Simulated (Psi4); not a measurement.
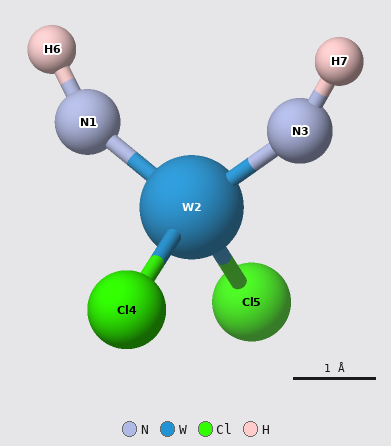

Figure 1. The structure (ball-and-stick view, seen at a tilt; atoms are numbered from 1 in the order of the input). Sticks mark near contacts. Bond lengths as drawn: Cl–W 2.28 Å, H–N 1.01 Å and N–W 1.74 Å.

## WN₂H₂Cl₂: single-point calculation

WN₂H₂Cl₂, computed with HF/def2-TZVPP, RHF (Psi4 1.11).

The run did not end well. The geometry comes from this level: PBE0-D4/def2-TZVP.

Input (job.py)
```python
import psi4

psi4.set_memory('1600 MB')
psi4.set_num_threads(1)
psi4.core.set_output_file('run.log', False)

mol = psi4.geometry("""
0 1
N     -0.888000    -1.163700    -0.413600
W      0.460600    -0.117400    -0.088900
N     -0.098400     1.383800     0.583800
Cl     1.770700    -1.134400     1.471700
Cl     1.476500     0.344700    -2.073900
H     -1.864600    -1.415600    -0.437700
H     -0.795500     2.034500     0.913000
units angstrom
symmetry c1
""")

psi4.set_options({
    'basis': 'def2-TZVPP',
    'scf_type': 'df',
    'diis': False,
    'scf_initial_accelerator': 'none',
    'maxiter': 80,
})

e = psi4.energy("scf")
print('E =', round(e, 9))
```

Launch command:
```bash
python job.py
```

What the program printed
```
=> Loading Basis Set <=

    Name: DEF2-TZVPP
    Role: ORBITAL
    Keyword: BASIS

    !!!  WARNING: ECP capability is in beta. Please check occupations closely.  !!!

         ---------------------------------------------------------
                                   SCF
                              RHF Reference
                        1 Threads,   1525 MiB Core
         ---------------------------------------------------------

  ==> Geometry <==

    Molecular point group: c1
    Full point group: C1

    Geometry (in Angstrom), charge = 0, multiplicity = 1:

       Center              X                  Y                   Z               Mass
    ------------   -----------------  -----------------  -----------------  -----------------
         N           -1.528290343876    -1.003420851207    -0.291909726486    14.003074004430
         W           -0.179690343876     0.042879148793     0.032790273514   183.950930920000
         N           -0.738690343876     1.544079148793     0.705490273514    14.003074004430
         CL           1.130409656124    -0.974120851207     1.593390273514    34.968852682000
         CL           0.836209656124     0.504979148793    -1.952209726486    34.968852682000
         H           -2.504890343876    -1.255320851207    -0.316009726486     1.007825032230
         H           -1.435790343876     2.194779148793     1.034690273514     1.007825032230

  Running in c1 symmetry.

  Rotational constants: A =      0.08770  B =      0.05206  C =      0.04350 [cm^-1]
  Rotational constants: A =   2629.21846  B =   1560.63826  C =   1304.13466 [MHz]
  Nuclear repulsion =  320.265038850412566

  Charge       = 0
  Multiplicity = 1
  Electrons    = 64
  Nalpha       = 32
  Nbeta        = 32

  ==> Algorithm <==

  SCF Algorithm Type is DF.
  DIIS disabled.
  MOM disabled.
  Fractional occupation disabled.
  Guess Type is SAD.
  Energy threshold   = 1.00e-06
  Density threshold  = 1.00e-06
  Integral threshold = 1.00e-12

  ==> Primary Basis <==

  Basis Set: DEF2-TZVPP
    Blend: DEF2-TZVPP
    Number of shells: 78
    Number of basis functions: 230
    Number of Cartesian functions: 269
    Spherical Harmonics?: true
    Max angular momentum: 4

  Core potential: DEF2-TZVPP
    Number of shells: 4
    Number of ECP primitives: 10
    Number of ECP core electrons: 60
    Max angular momentum: 3

   => Loading Basis Set <=

    Name: (DEF2-TZVPP AUX)
    Role: JKFIT
    Keyword: DF_BASIS_SCF

  ==> Integral Setup <==

  DFHelper Memory: AOs need 0.264 GiB; user supplied 1.118 GiB.
  SCF_SUBTYPE=INCORE selected. In-core MEM_DF algorithm will be used.
  Using in-core AOs.

  ==> MemDFJK: Density-Fitted J/K Matrices <==

    J tasked:                   Yes
    K tasked:                   Yes
    wK tasked:                   No
    Memory [MiB]:              1144
    Algorithm:                 Core
    Schwarz Cutoff:           1E-12
    Mask sparsity (%):       7.8752
    Fitting Condition:        1E-10

   => Auxiliary Basis Set <=

  Basis Set: (DEF2-TZVPP AUX)
    Blend: DEF2-UNIVERSAL-JKFIT
    Number of shells: 183
    Number of basis functions: 673
    Number of Cartesian functions: 877
    Spherical Harmonics?: true
    Max angular momentum: 6

  Minimum eigenvalue in the overlap matrix is 8.0134386880E-04.
  Reciprocal condition number of the overlap matrix is 1.3694159666E-04.
    Using symmetric orthogonalization.

  ==> Pre-Iterations <==

  SCF Guess: Superposition of Atomic Densities via on-the-fly atomic UHF (no occupation information).

   -------------------------
    Irrep   Nso     Nmo
   -------------------------
     A        230     230
   -------------------------
    Total     230     230
   -------------------------

  ==> Iterations <==

                           Total Energy        Delta E     RMS |[F,P]|

   @DF-RHF iter SAD: -1094.11764041386596   -1.09412e+03   0.00000e+00
   @DF-RHF iter   1: -1095.14107996481994   -1.02344e+00   4.65553e-03
   @DF-RHF iter   2: -1094.55743100695963    5.83649e-01   7.27934e-03
   @DF-RHF iter   3: -1094.35139167886928    2.06039e-01   7.57378e-03
   @DF-RHF iter   4: -1090.75129545335267    3.60010e+00   1.50979e-02
   @DF-RHF iter   5: -1084.69923698338152    6.05206e+00   1.85599e-02
   @DF-RHF iter   6: -1062.37685405079037    2.23224e+01   3.20806e-02
   @DF-RHF iter   7:  -975.60794682231597    8.67689e+01   4.71881e-02
   @DF-RHF iter   8: -1030.69959745658389   -5.50917e+01   4.13244e-02
   @DF-RHF iter   9:  -965.90009078619698    6.47995e+01   5.39450e-02
[... 61 lines of further cycles ...]
   @DF-RHF iter  71:  -853.69132265315591   -3.19791e+02   5.21897e-02
   @DF-RHF iter  72:  -533.90004032340607    3.19791e+02   1.79960e-01
   @DF-RHF iter  73:  -853.69132265315613   -3.19791e+02   5.21897e-02
   @DF-RHF iter  74:  -533.90004032340960    3.19791e+02   1.79960e-01
   @DF-RHF iter  75:  -853.69132265315682   -3.19791e+02   5.21897e-02
   @DF-RHF iter  76:  -533.90004032340789    3.19791e+02   1.79960e-01
   @DF-RHF iter  77:  -853.69132265315568   -3.19791e+02   5.21897e-02
   @DF-RHF iter  78:  -533.90004032340732    3.19791e+02   1.79960e-01
   @DF-RHF iter  79:  -853.69132265315238   -3.19791e+02   5.21897e-02
   @DF-RHF iter  80:  -533.90004032340755    3.19791e+02   1.79960e-01

PsiException: Could not converge SCF iterations in 80 iterations.

  Failed to converge.
```

Standard output
```
Traceback (most recent call last):
  [frames left out]
psi4.driver.p4util.exceptions.SCFConvergenceError: Could not converge SCF iterations in 80 iterations.
```

Outcome

- outcome: not converged
- hardware: 1 thread of Intel Xeon (Sapphire Rapids), 16 GiB of memory available, shared host
- wall time: 17 s
- peak memory: 0.55 GiB

What went wrong

The run did not converge: “psi4.driver.p4util.exceptions.SCFConvergenceError: Could not converge SCF iterations in 80 iterations.” Its last values are not results.
